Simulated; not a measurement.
## How methods differ on CH2BN (SMILES BC#N)

The species is CH2BN (5 atoms), meant as a singlet with charge 0. As SMILES, `BC#N`. Geometry: relaxed at PBE0-D4/def2-TZVP.

```xyz
5

B    -0.2192    0.4413   -0.3419
C     0.3527   -0.6967    0.4907
N     0.7865   -1.5596    1.1222
H    -0.7443    0.1874   -1.3776
H    -0.1259    1.5540    0.0653
```

Each level gives the energy change with the B1–C2 bond stretched from 1.522 to 2.282 Å (eV). The values are calculated.

```tsv
level	kind	program	value (eV)	less CCSD(T)/STO-3G	CPU time (all runs)
HF/STO-3G (restricted)	Hartree–Fock	unnamed code	4.07	+0.77	0.16 s
BLYP/STO-3G (restricted)	GGA	unnamed code	3.12	-0.18	1.7 s
PBE/STO-3G (restricted)	GGA	unnamed code	3.28	-0.02	1.7 s
r2SCAN/STO-3G (restricted)	meta-GGA	unnamed code	3.44	+0.14	4 s
B3LYP/STO-3G (restricted)	global hybrid	unnamed code	3.41	+0.11	1.8 s
PBE0/STO-3G (restricted)	global hybrid	unnamed code	3.59	+0.29	1.7 s
wB97X/STO-3G (restricted)	range-separated hybrid	unnamed code	3.63	+0.33	7.3 s
B2PLYP/STO-3G (restricted)	double hybrid	unnamed code	3.50	+0.20	2.4 s
RPA@PBE/STO-3G (restricted)	RPA	unnamed code	3.10	-0.20	2.6 s
CCSD(T)/STO-3G (restricted)	coupled cluster or CI	unnamed code	3.30	0.00	0.29 s
```

Differences are taken from CCSD(T)/STO-3G (restricted) for orientation; it has basis-set and higher-order errors of its own. Its T1 diagnostic reaches 0.021, a sign that one reference may not serve. The first shape isn't each level's own minimum. The values span 3.10 to 4.07 eV. All rows use very small basis sets, so even the best lies far from the true value. CPU times are rough (shared hosts): they show what a rung costs within a factor of a few.

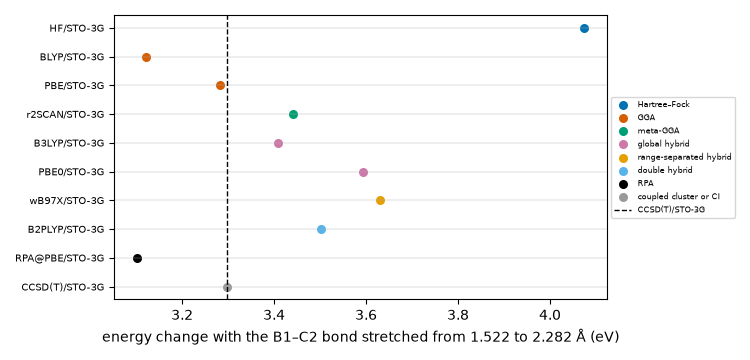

The values of the table, level by level.

Hardware for the timed runs behind this: one thread of Arm Neoverse V1. The machines were shared with other jobs. The program was a development build.
